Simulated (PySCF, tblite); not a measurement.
# BrF₃H₂O, a complex of two parts: infrared bands, interaction energy, NMR shifts, core binding energies, electronic excitations and K edges, part 2 of 4

tblite 0.8.0 and PySCF 2.14.0. Atoms count from 0, parts from 1. Earlier steps stand in the parts before.

### Step 5. Shielding tensors: PBE0/pcSseg-1

What the job is given:

```
{"job": {"kind": "nmr", "xc": "PBE0", "basis": "pcSseg-1"}, "charge": 0, "multiplicity": 1, "parts": [{"atoms": "0-3", "charge": 0, "multiplicity": 1}, {"atoms": "4-6", "charge": 0, "multiplicity": 1}]}
F      1.439441    -0.184368    -0.828983
Br     0.014041     0.529097     0.216361
F     -0.412127    -1.213598     0.208740
F     -1.555439     0.582084     1.239145
O      1.543206     2.397343    -0.458434
H      1.456197     2.420881    -1.416814
H      2.406084     2.020893    -0.254262
```

With the program's defaults for keys left out, this is: GIAO PBE0/pcSseg-1 NMR shielding, non-relativistic, gas phase.

Log:

```text
coarse grid: 33360 points
cycle   1  E = -2948.6745205981  dE = -6.988e-01  |g| = 1.465e+00  |ddm| = 2.514e+00
cycle   2  E = -2948.0286506621  dE =  6.459e-01  |g| = 2.417e+00  |ddm| = 2.319e+00
cycle   3  E = -2948.9566768694  dE = -9.280e-01  |g| = 2.683e-01  |ddm| = 1.586e+00
cycle   4  E = -2948.9641755704  dE = -7.499e-03  |g| = 1.760e-01  |ddm| = 2.417e-01
cycle   5  E = -2948.9689659973  dE = -4.790e-03  |g| = 3.502e-02  |ddm| = 1.038e-01
cycle   6  E = -2948.9691095123  dE = -1.435e-04  |g| = 2.044e-02  |ddm| = 3.105e-02
cycle   7  E = -2948.9691795310  dE = -7.002e-05  |g| = 2.951e-03  |ddm| = 1.293e-02
cycle   8  E = -2948.9691803607  dE = -8.297e-07  |g| = 1.598e-03  |ddm| = 2.673e-03
final grid: 69840 points
cycle   9  E = -2948.9692078635  dE =  1.082e-06  |g| = 3.136e-03  |ddm| = 2.630e-03
cycle  10  E = -2948.9692025792  dE =  5.284e-06  |g| = 6.469e-03  |ddm| = 5.388e-03
cycle  11  E = -2948.9692094511  dE = -6.872e-06  |g| = 4.120e-04  |ddm| = 3.693e-03
cycle  12  E = -2948.9692094783  dE = -2.716e-08  |g| = 6.068e-05  |ddm| = 2.636e-04
cycle  13  E = -2948.9692094789  dE = -5.839e-10  |g| = 1.281e-05  |ddm| = 4.686e-05
converged SCF energy = -2948.9692094789

GIAO shielding tensors (ppm)
atom      isotropic    diamagn.    paramagn.     s11        s22        s33       span
  0 F       98.973     473.187    -374.214   -323.012    203.314    416.616    739.629
  1 Br    -520.898    3109.935   -3630.833  -1562.905    -69.289     69.499   1632.404
  2 F      105.643     471.349    -365.706   -571.912    361.383    527.459   1099.371
  3 F       72.465     472.244    -399.780   -305.977    197.942    325.430    631.407
  4 O      278.646     387.124    -108.478    261.694    278.108    296.135     34.441
  5 H       29.204      29.162       0.041     22.864     24.739     40.008     17.145
  6 H       29.228      29.106       0.122     22.711     25.206     39.766     17.055

== part 1 alone, relaxed ==
coarse grid: 23232 points
cycle   1  E = -2872.2859152639  dE = -8.853e-01  |g| = 1.417e+00  |ddm| = 2.112e+00
cycle   2  E = -2871.2177766406  dE =  1.068e+00  |g| = 2.788e+00  |ddm| = 2.591e+00
cycle   3  E = -2872.5810162740  dE = -1.363e+00  |g| = 1.780e-01  |ddm| = 1.804e+00
cycle   4  E = -2872.5853920956  dE = -4.376e-03  |g| = 8.502e-02  |ddm| = 1.234e-01
cycle   5  E = -2872.5861626567  dE = -7.706e-04  |g| = 3.061e-02  |ddm| = 4.439e-02
cycle   6  E = -2872.5863083721  dE = -1.457e-04  |g| = 1.320e-02  |ddm| = 2.738e-02
cycle   7  E = -2872.5863413311  dE = -3.296e-05  |g| = 5.282e-04  |ddm| = 9.981e-03
cycle   8  E = -2872.5863414889  dE = -1.577e-07  |g| = 1.579e-04  |ddm| = 1.031e-03
final grid: 47888 points
cycle   9  E = -2872.5862953887  dE = -1.339e-07  |g| = 4.943e-04  |ddm| = 7.342e-04
cycle  10  E = -2872.5862950029  dE =  3.859e-07  |g| = 1.515e-03  |ddm| = 1.323e-03
cycle  11  E = -2872.5862954335  dE = -4.307e-07  |g| = 1.027e-04  |ddm| = 1.012e-03
cycle  12  E = -2872.5862954353  dE = -1.776e-09  |g| = 2.775e-05  |ddm| = 8.020e-05
cycle  13  E = -2872.5862954354  dE = -1.128e-10  |g| = 4.918e-06  |ddm| = 1.723e-05
converged SCF energy = -2872.5862954354

GIAO shielding tensors (ppm)
atom      isotropic    diamagn.    paramagn.     s11        s22        s33       span
  0 F      -21.260     470.413    -491.673   -384.600     41.493    279.328    663.927
  1 Br   -2494.088    3111.531   -5605.619  -2835.006  -2611.182  -2036.076    798.930
  2 F       -8.966     470.276    -479.242   -383.327     70.503    285.926    669.254
  3 F      -17.566     470.374    -487.940   -383.874     49.633    281.544    665.417

== part 2 alone, relaxed ==
coarse grid: 2328 points
cycle   1  E = -76.2434214891  dE = -2.846e-03  |g| = 6.485e-01  |ddm| = 1.204e+00
cycle   2  E = -76.1930630048  dE =  5.036e-02  |g| = 8.514e-01  |ddm| = 7.416e-01
cycle   3  E = -76.3169841477  dE = -1.239e-01  |g| = 2.341e-02  |ddm| = 4.312e-01
cycle   4  E = -76.3170736958  dE = -8.955e-05  |g| = 2.852e-03  |ddm| = 1.038e-02
cycle   5  E = -76.3170748544  dE = -1.159e-06  |g| = 3.159e-04  |ddm| = 1.258e-03
final grid: 21952 points
cycle   6  E = -76.3318738914  dE = -7.153e-06  |g| = 2.966e-03  |ddm| = 6.091e-03
cycle   7  E = -76.3318729574  dE =  9.341e-07  |g| = 3.764e-03  |ddm| = 3.074e-03
cycle   8  E = -76.3318752244  dE = -2.267e-06  |g| = 9.254e-05  |ddm| = 1.756e-03
cycle   9  E = -76.3318752259  dE = -1.558e-09  |g| = 5.342e-06  |ddm| = 5.415e-05
cycle  10  E = -76.3318752259  dE = -5.784e-12  |g| = 7.575e-07  |ddm| = 3.907e-06
converged SCF energy = -76.3318752259

GIAO shielding tensors (ppm)
atom      isotropic    diamagn.    paramagn.     s11        s22        s33       span
  0 O      336.081     384.128     -48.047    311.410    340.223    356.612     45.202
  1 H       30.859      30.790       0.068     23.645     25.078     43.853     20.208
  2 H       30.861      30.795       0.066     23.647     25.079     43.858     20.211
```

It took 13 s on 1 thread of Arm Neoverse V1, shared host; peak memory 0.56 GiB.

Shifts follow as δ = σ(reference) − σ, with reference shieldings (ppm) from runs at the same level and on the same kind of geometry: $^{1}$H TMS 31.72, $^{19}$F CFCl3 170.9, $^{17}$O H2O 336.1, $^{79}$Br HBr 2622. The references are single molecules in the gas phase, so shifts against H2O, NH3, PH3, H3PO4 or CFCl3 are not on the usual liquid scales and can be off by tens of ppm.

```
atoms            environment  σ (ppm)  δ (ppm)
   H5  hydrogen on an oxygen    29.20     2.51
   H6  hydrogen on an oxygen    29.23     2.49
   F3  fluorine bonded to Br     72.5     98.5
   F0  fluorine bonded to Br     99.0     72.0
   F2  fluorine bonded to Br    105.6     65.3
  Br1  bromine bonded to 3 F     -521     3143
   O4   oxygen bonded to 2 H    278.6     57.4
```

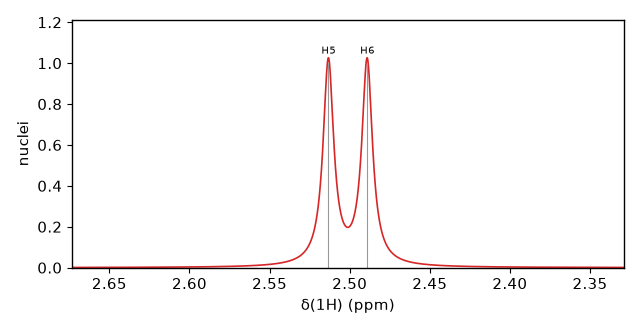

$^{1}$H lines at the computed shifts, without couplings. Lines are broadened to a width of 0.01 ppm (Lorentzian).

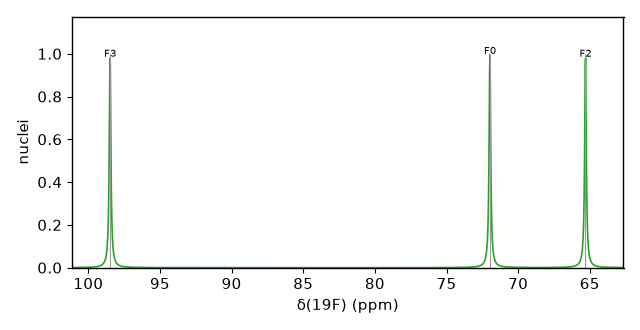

$^{19}$F lines at the computed shifts, without couplings. Lines are broadened to a width of 0.13 ppm (Lorentzian).

Charges from the same density, by scheme (e):

```
atoms  Mulliken    IAO  Hirshfeld  ESP fit
   F0     -0.45  -0.52      -0.27    -0.35
  Br1      1.13   1.33       0.58     0.70
   F2     -0.34  -0.39      -0.15    -0.17
   F3     -0.43  -0.50      -0.26    -0.30
   O4     -0.43  -0.67      -0.26    -0.66
```

ESP fit charges:

```
atom  value (e)
  F0      -0.35
 Br1       0.70
  F2      -0.17
  F3      -0.30
  O4      -0.66
  H5       0.39
  H6       0.39
```

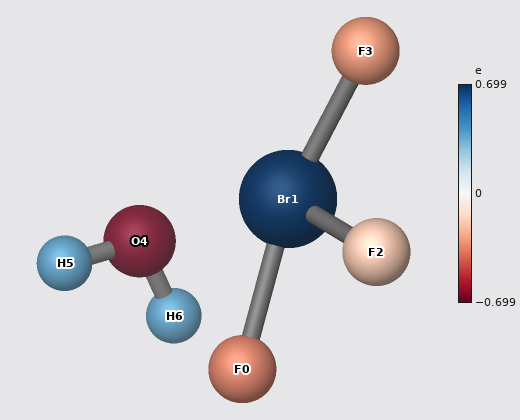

ESP fit charges, as colours on the atoms.

Mayer bond orders: F0–Br1 0.70, Br1–F2 0.83, Br1–F3 0.75.

### Step 6. X-ray photoelectron lines: SCAN, X2C

What the job is given:

```
{"job": {"kind": "xps", "holes": 2}, "charge": 0, "multiplicity": 1, "parts": [{"atoms": "0-3", "charge": 0, "multiplicity": 1}, {"atoms": "4-6", "charge": 0, "multiplicity": 1}]}
F      1.439441    -0.184368    -0.828983
Br     0.014041     0.529097     0.216361
F     -0.412127    -1.213598     0.208740
F     -1.555439     0.582084     1.239145
O      1.543206     2.397343    -0.458434
H      1.456197     2.420881    -1.416814
H      2.406084     2.020893    -0.254262
```

With the program's defaults for keys left out, this is: delta-SCF UKS SCAN, pcX-2 on the ionised atom, pcseg-1 elsewhere, spin-free X2C.

Log:

```text
ground state, core basis on atom 0 (F), 124 functions
  cycle   1  E = -2974.35653970  |g| = 1.20e+00
  cycle   2  E = -2973.05830128  |g| = 2.83e+00
  cycle   3  E = -2974.55664523  |g| = 6.47e-01
  cycle   4  E = -2974.62853169  |g| = 1.94e-01
  cycle   5  E = -2974.62961948  |g| = 1.62e-01
  cycle   6  E = -2974.63424989  |g| = 4.85e-02
  cycle   7  E = -2974.63461269  |g| = 2.51e-02
  cycle   8  E = -2974.63473255  |g| = 2.62e-03
  cycle   9  E = -2974.63473394  |g| = 6.44e-04
  cycle  10  E = -2974.63473052  |g| = 1.36e-04
  E(ground) = -2974.76508879 Eh
hole in F 1s of atom 0
  cycle   1  E = -2948.29851259  |g| = 2.60e+00
  cycle   2  E = -2947.77434349  |g| = 2.41e+00
  cycle   3  E = -2948.69597636  |g| = 1.13e+00
  cycle   4  E = -2948.84880048  |g| = 9.97e-01
  cycle   5  E = -2949.22321161  |g| = 1.82e-01
  cycle   6  E = -2949.20840363  |g| = 2.70e-01
  cycle   7  E = -2949.23510613  |g| = 5.82e-02
  cycle   8  E = -2949.23635679  |g| = 2.13e-02
  cycle   9  E = -2949.23654556  |g| = 5.54e-03
  cycle  10  E = -2949.23655957  |g| = 7.89e-04
  cycle  11  E = -2949.23656107  |g| = 2.59e-04
  E(ion) = -2949.37504737 Eh   <S^2> = 0.7587   hole on atom = 1.000   binding energy = 690.898 eV
ground state, core basis on atom 4 (O), 124 functions
  cycle   1  E = -2974.61826002  |g| = 9.88e-02
  cycle   2  E = -2974.61722519  |g| = 8.47e-02
  cycle   3  E = -2974.61722856  |g| = 8.25e-02
  cycle   4  E = -2974.61832285  |g| = 3.14e-02
  cycle   5  E = -2974.61851773  |g| = 4.13e-03
  cycle   6  E = -2974.61852564  |g| = 1.84e-03
  cycle   7  E = -2974.61852642  |g| = 1.79e-04
  E(ground) = -2974.74493024 Eh
hole in O 1s of atom 4
  cycle   1  E = -2953.94893914  |g| = 2.21e+00
  cycle   2  E = -2950.01995547  |g| = 3.12e+00
  cycle   3  E = -2952.95489403  |g| = 2.04e+00
  cycle   4  E = -2954.40771372  |g| = 9.50e-01
  cycle   5  E = -2954.60591887  |g| = 6.13e-01
  cycle   6  E = -2954.70854667  |g| = 2.98e-01
  cycle   7  E = -2954.73695667  |g| = 1.28e-01
  cycle   8  E = -2954.74199940  |g| = 5.41e-02
  cycle   9  E = -2954.74321178  |g| = 1.13e-02
  cycle  10  E = -2954.74326545  |g| = 1.40e-03
  cycle  11  E = -2954.74326639  |g| = 5.50e-04
  cycle  12  E = -2954.74326737  |g| = 1.44e-04
  E(ion) = -2954.87227203 Eh   <S^2> = 0.7611   hole on atom = 1.000   binding energy = 540.763 eV

== part 1 alone, relaxed ==
ground state, core basis on atom 0 (F), 100 functions
  cycle   1  E = -2897.88680858  |g| = 1.14e+00
  cycle   2  E = -2896.00027552  |g| = 3.19e+00
  cycle   3  E = -2897.75200648  |g| = 1.37e+00
  cycle   4  E = -2898.15001282  |g| = 3.39e-01
  cycle   5  E = -2898.16788285  |g| = 8.76e-02
  cycle   6  E = -2898.16572706  |g| = 1.34e-01
  cycle   7  E = -2898.16936725  |g| = 2.68e-02
  cycle   8  E = -2898.16954117  |g| = 1.66e-03
  cycle   9  E = -2898.16954410  |g| = 5.92e-04
  cycle  10  E = -2898.16954414  |g| = 1.16e-04
  E(ground) = -2898.29779546 Eh
hole in F 1s of atom 0
  cycle   1  E = -2871.77610546  |g| = 2.61e+00
  cycle   2  E = -2871.33412399  |g| = 2.38e+00
  cycle   3  E = -2872.02045744  |g| = 1.26e+00
  cycle   4  E = -2872.26467451  |g| = 1.03e+00
  cycle   5  E = -2872.73883669  |g| = 6.33e-02
  cycle   6  E = -2872.73621106  |g| = 1.07e-01
  cycle   7  E = -2872.73701898  |g| = 9.93e-02
  cycle   8  E = -2872.74127273  |g| = 6.76e-03
  cycle   9  E = -2872.74129385  |g| = 1.68e-03
  cycle  10  E = -2872.74129550  |g| = 8.08e-04
  cycle  11  E = -2872.74129814  |g| = 2.29e-04
  E(ion) = -2872.87893908 Eh   <S^2> = 0.7625   hole on atom = 1.000   binding energy = 691.682 eV

== part 2 alone, relaxed ==
ground state, core basis on atom 0 (O), 55 functions
  cycle   1  E = -76.38039357  |g| = 7.63e-01
  cycle   2  E = -76.18975834  |g| = 1.30e+00
  cycle   3  E = -76.47889757  |g| = 5.11e-02
  cycle   4  E = -76.47919152  |g| = 1.11e-02
  cycle   5  E = -76.47920521  |g| = 2.41e-03
  cycle   6  E = -76.47920630  |g| = 4.39e-05
  E(ground) = -76.47766488 Eh
hole in O 1s of atom 0
  cycle   1  E = -55.87932017  |g| = 2.20e+00
  cycle   2  E = -55.72453420  |g| = 1.99e+00
  cycle   3  E = -56.62717059  |g| = 2.80e-01
  cycle   4  E = -56.64290768  |g| = 1.85e-02
  cycle   5  E = -56.64298952  |g| = 6.58e-03
  cycle   6  E = -56.64300454  |g| = 1.46e-03
  cycle   7  E = -56.64300621  |g| = 3.21e-04
  E(ion) = -56.64303606 Eh   <S^2> = 0.7610   hole on atom = 1.000   binding energy = 539.728 eV
```

Run time: 12 s. Hardware: 1 thread of Arm Neoverse V1, shared host; peak memory 0.42 GiB.

Binding energies by hole, beside the orbital energy of the ground state; the difference holds orbital relaxation and, for a density functional, its self-interaction error:

```
     hole  stands for            environment  ΔSCF (eV)  −ε (eV)   ⟨S²⟩
F1s on F0          F0  fluorine bonded to Br     690.90    666.2  0.759
O1s on O4          O4   oxygen bonded to 2 H     540.76    518.4  0.761
```

### Step 7. Ultraviolet spectrum: B3LYP/def2-SVPD

What the job is given:

```
{"job": {"kind": "uv", "xc": "B3LYP", "basis": "def2-SVPD", "nstates": 6, "ntriplets": 2, "ip": false}, "charge": 0, "multiplicity": 1, "parts": [{"atoms": "0-3", "charge": 0, "multiplicity": 1}, {"atoms": "4-6", "charge": 0, "multiplicity": 1}]}
F      1.439441    -0.184368    -0.828983
Br     0.014041     0.529097     0.216361
F     -0.412127    -1.213598     0.208740
F     -1.555439     0.582084     1.239145
O      1.543206     2.397343    -0.458434
H      1.456197     2.420881    -1.416814
H      2.406084     2.020893    -0.254262
```

Method: TDDFT B3LYP/def2-SVPD, vertical, gas phase, core orbitals frozen in the response.

Log:

```text
coarse grid: 33360 points
cycle   1  E = -2949.1277813887  dE = -5.767e-01  |g| = 1.195e+00  |ddm| = 2.738e+00
cycle   2  E = -2948.2894177783  dE =  8.384e-01  |g| = 2.467e+00  |ddm| = 2.785e+00
cycle   3  E = -2949.3963369701  dE = -1.107e+00  |g| = 2.251e-01  |ddm| = 1.842e+00
cycle   4  E = -2949.4013338349  dE = -4.997e-03  |g| = 1.553e-01  |ddm| = 2.714e-01
cycle   5  E = -2949.4053906358  dE = -4.057e-03  |g| = 3.619e-02  |ddm| = 1.127e-01
cycle   6  E = -2949.4056129367  dE = -2.223e-04  |g| = 1.326e-02  |ddm| = 3.510e-02
cycle   7  E = -2949.4056433005  dE = -3.036e-05  |g| = 2.877e-03  |ddm| = 9.689e-03
cycle   8  E = -2949.4056442989  dE = -9.984e-07  |g| = 1.852e-03  |ddm| = 3.474e-03
final grid: 69840 points
cycle   9  E = -2949.4056798317  dE =  2.646e-06  |g| = 4.284e-03  |ddm| = 4.527e-03
cycle  10  E = -2949.4056634351  dE =  1.640e-05  |g| = 1.033e-02  |ddm| = 1.029e-02
cycle  11  E = -2949.4056831419  dE = -1.971e-05  |g| = 7.245e-04  |ddm| = 7.369e-03
cycle  12  E = -2949.4056832368  dE = -9.493e-08  |g| = 6.686e-05  |ddm| = 5.337e-04
cycle  13  E = -2949.4056832376  dE = -7.967e-10  |g| = 2.097e-05  |ddm| = 6.192e-05
converged SCF energy = -2949.4056832376

Static polarisability (au): isotropic 46.467, principal 30.674 46.280 62.446

Singlet excitations
state   eV       nm        f      main configurations
  1   3.7002    335.1   0.00005   H->L 0.99
  2   4.8688    254.7   0.00702   H-1->L 0.74, H-2->L 0.12, H-3->L 0.10
  3   4.9141    252.3   0.00006   H->L+1 0.98
  4   5.4220    228.7   0.01135   H-3->L 0.81, H-1->L 0.10
  5   5.5004    225.4   0.03211   H-2->L 0.85, H-1->L 0.12
  6   5.8071    213.5   0.00001   H-6->L 0.79, H-4->L 0.17

Triplet excitations (Tamm-Dancoff, eV): 2.9293 4.1712

== part 1 alone, relaxed ==
coarse grid: 23232 points
cycle   1  E = -2872.7168915027  dE = -7.650e-01  |g| = 1.112e+00  |ddm| = 2.218e+00
cycle   2  E = -2871.4139782438  dE =  1.303e+00  |g| = 2.821e+00  |ddm| = 2.867e+00
cycle   3  E = -2872.9879276407  dE = -1.574e+00  |g| = 1.042e-01  |ddm| = 1.929e+00
cycle   4  E = -2872.9896521388  dE = -1.724e-03  |g| = 5.226e-02  |ddm| = 1.499e-01
cycle   5  E = -2872.9898296956  dE = -1.776e-04  |g| = 3.194e-02  |ddm| = 5.258e-02
cycle   6  E = -2872.9900311643  dE = -2.015e-04  |g| = 4.759e-03  |ddm| = 2.700e-02
cycle   7  E = -2872.9900354727  dE = -4.308e-06  |g| = 7.151e-04  |ddm| = 3.429e-03
final grid: 47888 points
cycle   8  E = -2872.9900117378  dE =  2.506e-07  |g| = 1.621e-03  |ddm| = 2.146e-03
cycle   9  E = -2872.9900084053  dE =  3.332e-06  |g| = 4.442e-03  |ddm| = 4.502e-03
cycle  10  E = -2872.9900121958  dE = -3.791e-06  |g| = 6.886e-04  |ddm| = 3.343e-03
cycle  11  E = -2872.9900122918  dE = -9.594e-08  |g| = 1.070e-04  |ddm| = 5.844e-04
cycle  12  E = -2872.9900122942  dE = -2.445e-09  |g| = 1.172e-05  |ddm| = 1.029e-04
cycle  13  E = -2872.9900122942  dE = -1.910e-11  |g| = 2.466e-06  |ddm| = 9.223e-06
converged SCF energy = -2872.9900122942

Static polarisability (au): isotropic 40.736, principal 23.393 49.160 49.653

Singlet excitations
state   eV       nm        f      main configurations
  1   2.8309    438.0   0.00000   H->L 1.00
  2   2.9144    425.4   0.00000   H->L+1 0.99
  3   4.4336    279.6   0.02538   H-1->L 0.70, H-5->L 0.11, H-6->L+1 0.09
  4   4.4866    276.3   0.02154   H-1->L+1 0.67, H-2->L 0.14, H-6->L 0.09
  5   4.5810    270.6   0.00246   H-2->L 0.67, H-6->L 0.17, H-5->L+1 0.10
  6   4.6407    267.2   0.00038   H-2->L+1 0.77, H-5->L 0.11, H-6->L+1 0.08

Triplet excitations (Tamm-Dancoff, eV): 2.1475 2.2278

== part 2 alone, relaxed ==
coarse grid: 2328 points
cycle   1  E = -76.2834987166  dE =  4.733e-03  |g| = 6.496e-01  |ddm| = 1.381e+00
cycle   2  E = -76.1179940845  dE =  1.655e-01  |g| = 1.127e+00  |ddm| = 9.782e-01
cycle   3  E = -76.3642702863  dE = -2.463e-01  |g| = 3.235e-02  |ddm| = 6.156e-01
cycle   4  E = -76.3644881460  dE = -2.179e-04  |g| = 5.889e-03  |ddm| = 2.590e-02
cycle   5  E = -76.3644939555  dE = -5.810e-06  |g| = 8.743e-04  |ddm| = 3.181e-03
final grid: 21952 points
cycle   6  E = -76.3803086876  dE = -9.338e-06  |g| = 6.053e-04  |ddm| = 9.667e-03
cycle   7  E = -76.3803087282  dE = -4.064e-08  |g| = 4.685e-04  |ddm| = 7.584e-04
cycle   8  E = -76.3803087577  dE = -2.941e-08  |g| = 2.459e-04  |ddm| = 3.845e-04
cycle   9  E = -76.3803087687  dE = -1.107e-08  |g| = 7.839e-06  |ddm| = 1.389e-04
cycle  10  E = -76.3803087687  dE = -1.423e-11  |g| = 1.619e-06  |ddm| = 6.515e-06
converged SCF energy = -76.3803087687

Static polarisability (au): isotropic 9.636, principal 9.217 9.536 10.156

Singlet excitations
state   eV       nm        f      main configurations
  1   7.3939    167.7   0.05287   H->L 1.00
  2   9.1501    135.5   0.00000   H->L+1 0.99
  3   9.3840    132.1   0.09588   H-1->L 0.97
  4  10.6627    116.3   0.00457   H->L+3 0.99
  5  11.0478    112.2   0.00102   H->L+2 0.90
  6  11.1704    111.0   0.01604   H-1->L+1 0.99

Triplet excitations (Tamm-Dancoff, eV): 6.9408 8.8232
```

Wall time 17 s (1 thread of Arm Neoverse V1, shared host); peak memory 0.7 GiB.

Frontier orbitals and where they lie:

```
orbital      eV                       atoms
 HOMO−3  -10.77   F3 56 %, F2 26 %, O4 11 %
 HOMO−2  -10.69  F0 48 %, F3 31 %, Br1 11 %
 HOMO−1  -10.08    O4 54 %, F0 26 %, F3 7 %
   HOMO   -9.14  Br1 49 %, F3 21 %, F0 19 %
   LUMO   -4.04   Br1 50 %, F2 29 %, F0 9 %
 LUMO+1   -2.71  Br1 48 %, F3 24 %, F0 19 %
 LUMO+2   -0.75  Br1 31 %, O4 30 %, H5 17 %
```

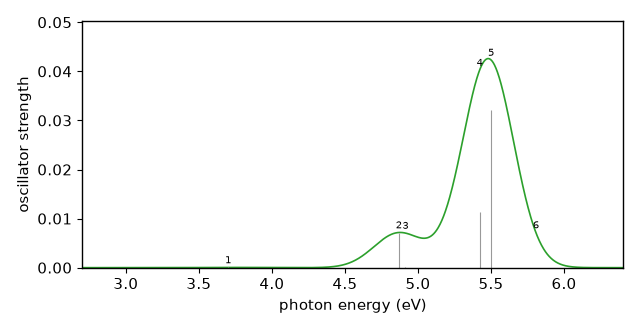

Absorption spectrum from the 6 singlet states computed; above the last one it falls off for lack of states. Lines are broadened to a width of 0.40 eV (Gaussian).

Ground-state properties from the same run:

```
           property  computed
  dipole moment (D)      4.15
polarisability (Å³)      6.89
 HOMO–LUMO gap (eV)      5.10
      −ε(HOMO) (eV)      9.14
```

(Part 2 of 4 ends here.)
